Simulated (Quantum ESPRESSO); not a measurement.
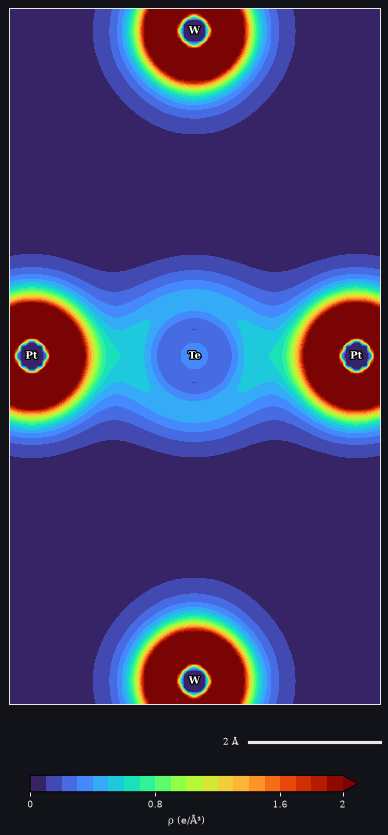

*TePt3W. Valence electron density on the (100) plane of the conventional cell.*

Space group P6/mmm; a generated structure, not necessarily the stable one; computed pressure about 16 GPa in this cell.

These are results of Quantum ESPRESSO 7.5, Kohn-Sham DFT of a periodic cell, PBE, SSSP 1.3 efficiency PBE, not measurements.

In a pseudopotential calculation such maps are meaningful between the atoms, not at the nuclei.

### Read the bonding off the picture.

- The section cuts through Te, Pt and W sites.
- Te–Pt (2.48 Å): ρ at the midpoint is about 0.62 e/Å³.
- Between the atoms the lowest density in this plane is 0.003 e/Å³.

Cost: the PBE single point behind this (5 atoms in its input) took 4.9 min (wall time) on one thread of Intel Xeon Platinum 8488C (Sapphire Rapids). The host was shared, so the time is rough.
